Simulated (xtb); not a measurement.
# C5H9Si (SMILES CCCC#C[SiH2]): GFN2-xTB

Aim: the vertical doublet–quartet gap of C5H9Si at GFN2-xTB, from 2 runs. 

Program for the calculation: xtb 6.7.1.

7 further runs of the same task are left out: 7 set aside as unsound or not needed.

### Step 1. The molecule

C5H9Si has 15 atoms, charge 0, and is taken as a doublet. SMILES: `CCCC#C[SiH2]`. The coordinates come from a GFN2-xTB relaxation. This is one conformer, not always the lowest.

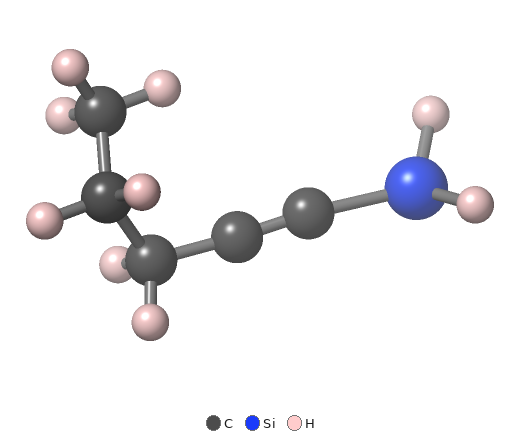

The structure, seen from a chosen angle (carbon dark grey, silicon blue, hydrogen pink).

### Step 2. Energy and forces at GFN2-xTB

coord reads:

```
$coord angs
     0.8588700    -1.7648900    -0.2847200  C
     1.4453300    -0.4423700    -0.7610900  C
     0.3516100     0.5111200    -1.2632800  C
    -0.5573900     0.8947100    -0.2037000  C
    -1.2707800     1.1677100     0.7384400  C
    -2.4350700     1.6969000     2.0188800  Si
     0.3453200    -2.2718900    -1.0996000  H
     1.6429400    -2.4202100     0.0878000  H
     0.1427600    -1.5895000     0.5151700  H
     2.1562700    -0.6241200    -1.5710800  H
     1.9842800     0.0345700     0.0609100  H
    -0.2174400     0.0261800    -2.0635600  H
     0.8119100     1.4152300    -1.6751900  H
    -3.3115600     0.6686300     2.5508200  H
    -1.9470700     2.6979200     2.9502000  H
$end
```

Command:

```bash
$ xtb coord --uhf 1 --grad > run.log
```

The program printed:

```text
* xtb version 6.7.1
[...]
          :  # basis functions                  39          :
[...]
          :  # electrons                        33          :
[...]
          :  Hamiltonian                  GFN2-xTB          :
[...]
          :  net charge                          0          :
          :  unpaired electrons                  1          :
[...]
   *** convergence criteria satisfied after 11 iterations ***
[...]
         ::                     SUMMARY                     ::
         :::::::::::::::::::::::::::::::::::::::::::::::::::::
         :: total energy             -16.902308478495 Eh    ::
         :: gradient norm              0.000452318767 Eh/a0 ::
         :: HOMO-LUMO gap              1.847981764582 eV    ::
         ::.................................................::
         :: SCC energy               -17.215008286851 Eh    ::
         :: -> isotropic ES            0.009320587806 Eh    ::
         :: -> anisotropic ES          0.002746074682 Eh    ::
         :: -> anisotropic XC          0.013612885313 Eh    ::
         :: -> dispersion             -0.009258564210 Eh    ::
         :: repulsion energy           0.312699808356 Eh    ::
         :: add. restraining           0.000000000000 Eh    ::
         :: total charge               0.000000000000 e     ::
         :::::::::::::::::::::::::::::::::::::::::::::::::::::
[...]
        17        1.0000           -0.2601874              -7.0801 (HOMO)
        18                         -0.1922753              -5.2321 (LUMO)
[...]
     #   Z          covCN         q      C6AA      α(0)
     1   6 C        3.752    -0.101    22.494     6.764
     2   6 C        3.804    -0.046    21.393     6.585
     3   6 C        3.804    -0.039    21.277     6.567
     4   6 C        1.968    -0.036    32.029     9.139
     5   6 C        1.865    -0.151    35.415     9.612
     6  14 Si       2.728     0.311   183.380    29.740
     7   1 H        0.925     0.032     2.552     2.498
     8   1 H        0.925     0.031     2.578     2.511
     9   1 H        0.925     0.040     2.449     2.447
    10   1 H        0.924     0.026     2.644     2.543
    11   1 H        0.924     0.032     2.565     2.505
    12   1 H        0.924     0.047     2.356     2.400
    13   1 H        0.924     0.044     2.395     2.420
    14   1 H        0.921    -0.095     5.376     3.626
[...]
     #   Z sym  total        # sym  WBO       # sym  WBO       # sym  WBO
 ---------------------------------------------------------------------------
     1   6 C    3.997 --     2 C    1.021     7 H    0.988     8 H    0.987
                             9 H    0.986
     2   6 C    3.997 --     1 C    1.021     3 C    0.982    11 H    0.980
                            10 H    0.978
     3   6 C    3.999 --     4 C    1.059     2 C    0.982    13 H    0.953
                            12 H    0.953
     4   6 C    3.962 --     5 C    2.704     3 C    1.059     6 Si   0.159
     5   6 C    3.956 --     4 C    2.704     6 Si   1.067
     6  14 Si   3.024 --     5 C    1.067    14 H    0.881    15 H    0.881
                             4 C    0.159
     7   1 H    0.999 --     1 C    0.988
     8   1 H    0.999 --     1 C    0.987
     9   1 H    0.998 --     1 C    0.986
[...]
molecular dipole:
                 x           y           z       tot (Debye)
 q only:       -0.006       0.031      -0.200
   full:        0.035      -0.015      -0.033       0.129
molecular quadrupole (traceless):
[...]
          | TOTAL ENERGY              -16.902308478495 Eh   |
          | GRADIENT NORM               0.000452318767 Eh/α |
          | HOMO-LUMO GAP               1.847981764582 eV   |
           -------------------------------------------------
[...]
```

Standard error:

```text
normal termination of xtb
```

Wall time 0.031 s (1 thread of AMD EPYC 9R45 (Zen 5), shared host).

### Step 3. The quartet, same level

.CHRG reads:

```
0
```

.UHF reads:

```
3
```

coord reads:

```
$coord
      1.623029076657     -3.335158740091     -0.538042822203  c
      2.731277859705     -0.835958145751     -1.438251656191  c
      0.664446602680      0.965876816819     -2.387253218717  c
     -1.053314444605      1.690756860964     -0.384937211586  c
     -2.401426164652      2.206652092987      1.395449359469  c
     -4.601615394292      3.206676260877      3.815130278484  si
      0.652560225356     -4.293249885276     -2.077942846638  h
      3.104706639193     -4.573534064081      0.165917953742  h
      0.269777301552     -3.003719675093      0.973530207623  h
      4.074759750747     -1.179415868901     -2.968910919877  h
      3.749745754572      0.065327832128      0.115103218251  h
     -0.410902048539      0.049473029943     -3.899563241733  h
      1.534287537845      2.674397103354     -3.165650306712  h
     -6.257941445266      1.263527578709      4.820351193218  h
     -3.679429045475      5.098329906150      5.575070012871  h
$end
```

Command:

```bash
$ xtb --gfn 2 --grad -- coord > xtb.out 2> xtb.err
```

The program printed, cut to the lines that bear on the results:

```text
* xtb version 6.7.1
[...]
          :  # basis functions                  39          :
[...]
          :  # electrons                        33          :
[...]
          :  Hamiltonian                  GFN2-xTB          :
[...]
          :  net charge                          0          :
          :  unpaired electrons                  3          :
[...]
   *** convergence criteria satisfied after 14 iterations ***
[...]
         ::                     SUMMARY                     ::
         :::::::::::::::::::::::::::::::::::::::::::::::::::::
         :: total energy             -16.702655118697 Eh    ::
         :: gradient norm              0.263071188325 Eh/a0 ::
         :: HOMO-LUMO gap              0.772407234296 eV    ::
         ::.................................................::
         :: SCC energy               -17.015354927045 Eh    ::
         :: -> isotropic ES            0.005483020152 Eh    ::
         :: -> anisotropic ES          0.003000163937 Eh    ::
         :: -> anisotropic XC          0.010820070190 Eh    ::
         :: -> dispersion             -0.009076671767 Eh    ::
         :: repulsion energy           0.312699808348 Eh    ::
         :: add. restraining           0.000000000000 Eh    ::
         :: total charge              -0.000000000000 e     ::
         :::::::::::::::::::::::::::::::::::::::::::::::::::::
[...]
        18        1.0000           -0.1814998              -4.9389 (HOMO)
        19        0.0000           -0.1531144              -4.1665 (LUMO)
[...]
molecular dipole:
                 x           y           z       tot (Debye)
 q only:        0.245      -0.103      -0.409
   full:        0.172      -0.112      -0.047       0.536
molecular quadrupole (traceless):
[...]
          | TOTAL ENERGY              -16.702655118697 Eh   |
          | GRADIENT NORM               0.263071188325 Eh/α |
          | HOMO-LUMO GAP               0.772407234296 eV   |
           -------------------------------------------------
[...]
```

Standard error:

```text
normal termination of xtb
```

Wall time 0.034 s (1 thread of AMD EPYC 9R45 (Zen 5), shared host).

### Step 4. Outcome

Level: GFN2-xTB.

```
                                        quantity          value
                           doublet: total energy   -16.90231 Eh
                          doublet: dipole moment         0.13 D
            doublet: HOMO energy (partly filled)       -7.08 eV
                            doublet: LUMO energy       -5.23 eV
                      doublet: dispersion energy  -24.31 kJ/mol
               doublet: largest force on an atom     0.013 eV/Å
         doublet: mean polarisability (D4 model)     93.0 bohr³
                           quartet: total energy   -16.70266 Eh
                          quartet: dipole moment         0.54 D
            quartet: HOMO energy (partly filled)       -4.94 eV
                            quartet: LUMO energy       -4.17 eV
                      quartet: dispersion energy  -23.83 kJ/mol
               quartet: largest force on an atom     9.872 eV/Å
         quartet: mean polarisability (D4 model)     92.5 bohr³
vertical energy of the quartet above the doublet       5.433 eV
```

In words: The method runs without spin polarisation, so open shells lack the exchange term that lowers high spin: such gaps come out too high and can have the wrong sign. At this shape the quartet lies 5.43 eV (125 kcal/mol) above the doublet. Mulliken charges (quartet) run from -0.12 on C5 to +0.20 on Si6.
